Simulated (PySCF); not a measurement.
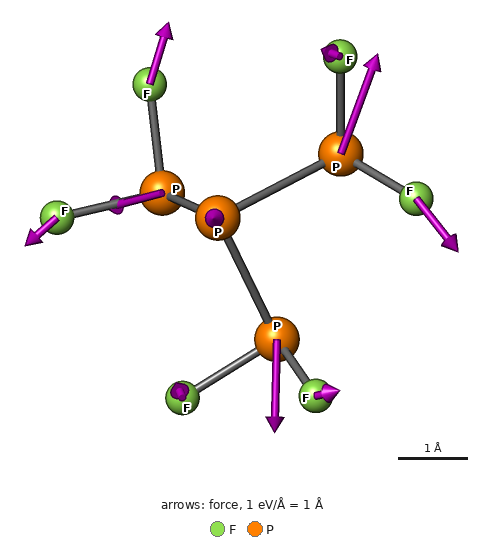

Starting geometry of P4F6 with the computed forces as purple arrows. Style: ball-and-stick. Shown at a tilt.

The start comes from GFN2-xTB. Its atoms were then displaced at random by about 0.01 Å.

All numbers below come from PBE0-D3(BJ)/def2-SVP geometry optimisation, gas phase (PySCF 2.14.0, density-fitted response routines). 

**What follows when this structure is relaxed?**

It isn't relaxed: the largest force vector, on a P atom, is 1.57 eV/Å. The final displacements have little in common with the starting forces (cosine between the two patterns 0.24). After 11 geometry steps the energy has fallen by 12.7 kcal/mol. An F atom moves most after the best rigid fit: 0.53 Å. By element the largest moves are F 0.53 Å, P 0.35 Å. Near-neighbour distances that change, for instance: P–P 2.863 → 3.351 Å, P–P 2.846 → 3.323 Å, P–P 2.193 → 2.260 Å, P–P 2.214 → 2.259 Å. Bond angles that change, for instance: P–P–P 81.0° → 95.7°, P–P–P 80.0° → 94.7°, P–P–P 81.2° → 95.3°. Among other motions, groups turn about P–P by about 25°.

Time and hardware: the PBE0-D3(BJ)/def2-SVP geometry optimisation behind this (10 atoms in its input) needed 3.2 min of wall time on one thread of Intel Xeon Platinum 8259CL, with a peak memory of 0.73 GiB. The host was shared, so the time is rough.
